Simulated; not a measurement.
# Cs2Ge: one candidate structure

Aim: relax Cs2Ge from this start, AlB2 type (P6/mmm, No. 191), and see where it ends.

Program: an electronic-structure code. Level of theory: DFT PBE, scalar-relativistic, plane waves, PAW. These are calculated values, not measurements.

### 1 The structure to begin with

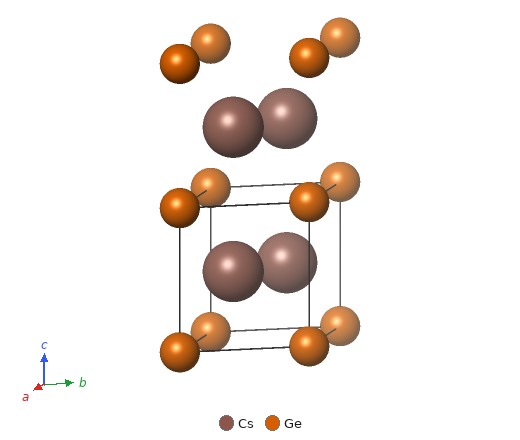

The starting structure, seen slightly off an axis (caesium brown, germanium orange). 1×1×2 cells are drawn. Atoms on the faces are drawn again on the opposite ones.

Structure file:

```cif
data_structure
_symmetry_space_group_name_H-M 'P 1'
_symmetry_Int_Tables_number 1
_cell_length_a 4.7762
_cell_length_b 4.7762
_cell_length_c 5.1571
_cell_angle_alpha 90.000
_cell_angle_beta 90.000
_cell_angle_gamma 120.000
_cell_volume 101.88
loop_
_atom_site_label
_atom_site_type_symbol
_atom_site_fract_x
_atom_site_fract_y
_atom_site_fract_z
_atom_site_occupancy
Cs1 Cs 0.33333 0.66667 0.50000 1
Cs2 Cs 0.66667 0.33333 0.50000 1
Ge1 Ge 0.00000 0.00000 0.00000 1
```

This is candidate A: AlB2 type (P6/mmm, No. 191).

### 2 Quick check of gap, pressure and forces (candidate A)

File input.yaml:

```yaml
crystal:
  lattice:
    - [4.7762271963, 0.0, 0.0]
    - [-2.3881135981, 4.1363340862, 0.0]
    - [0.0, 0.0, 5.1570559428]
  atoms:
    - { symbol: Cs, position: [0.3333333333, 0.6666666667, 0.5] }
    - { symbol: Cs, position: [0.6666666667, 0.3333333333, 0.5] }
    - { symbol: Ge, position: [0.0, 0.0, 0.0] }
basis:
  ecutwfc: 420
kpoints:
  mp_grid: { grid: [6, 6, 4] }
hamiltonian:
  xc: pbe
scf:
  occupations: { method: gaussian, width: 0.1 }
  lower_state_search: "off"
output:
  forces: true
  stress: true
  eigenvalues: true
```

On the command line:

```sh
$ dft run input.yaml --threads 1 --pin off --max-ram 2560MiB --backend cpu --events-out ev --progress --plain --runs-dir out
```

Standard output, shortened:

```text
Warning: RAYON_NUM_THREADS=1 ignored (pool sized by the plan → 1); use --threads N
[...]
Pseudopotentials: kind: paw
Pseudopotential: Cs, paw, valence charge 9, recommended cutoff 420 eV (normal), Cs.paw
Pseudopotential: Ge, paw, valence charge 14, recommended cutoff 420 eV (normal), Ge.paw
Functional definition: PBE
[...]
Crystal: 3 atoms, lattice volume = 101.883 Å³
Basis set: ecut = 420 eV, 1967 PW (Γ), exchange–correlation on 64×64×72 points (8 copies of the dense FFT grid, shifted against one another)
Bands: 20, of which v1, the nominal top of the filled ones, is band 16 counted from 1 (15 counted from 0)
Symmetry: 24 space group operations
Space group: P6/mmm (ITA 191), of the structure as read, at distance tolerance 4.7e-5 Å
[...]
E sigma→0 (E₀):  -15631.198874 eV
Entropy (-TS):   -0.031413 eV (-10.471 meV/atom)
Fermi energy:    8.152586 eV
[...]
--- Forces (eV/Å), atoms counted from 1 ---
  atom   1  Cs    -0.00000000     0.00000000     0.00000000
  atom   2  Cs     0.00000000    -0.00000000     0.00000000
  atom   3  Ge     0.00000000     0.00000000     0.00000000
[...]
--- Stress (GPa, compression-positive) ---
       29.768022      -0.000000       0.000000
       -0.000000      29.768022       0.000000
        0.000000       0.000000      -1.707070
  P = ⅓ Tr σ = 19.2763 GPa (192.763 kbar)
--- Band table (eV; the first three rows and the last of 21) ---
  k-point 0: bands = ["-16.2712", "-15.8131", "-15.8131", "-15.7502", "-15.7502", "-15.7236", "-12.9691", "-4.2440", "-4.2440", "-2.5482", "0.1559", "0.3366", "0.3366", "0.7408", "9.1482", "9.4075", "9.5450", "9.5450", "11.2905", "11.2905"]
[...]
```

Wall time 2.4 s (1 thread of Arm Neoverse V2, shared host); peak memory 0.35 GiB.

Read-out: pressure 19.3 GPa, largest force 0.00 eV/Å, gap on this mesh none (metal). Stress or forces are large, so a loose relaxation on a coarse mesh comes first.

[end of part 1 of 3]
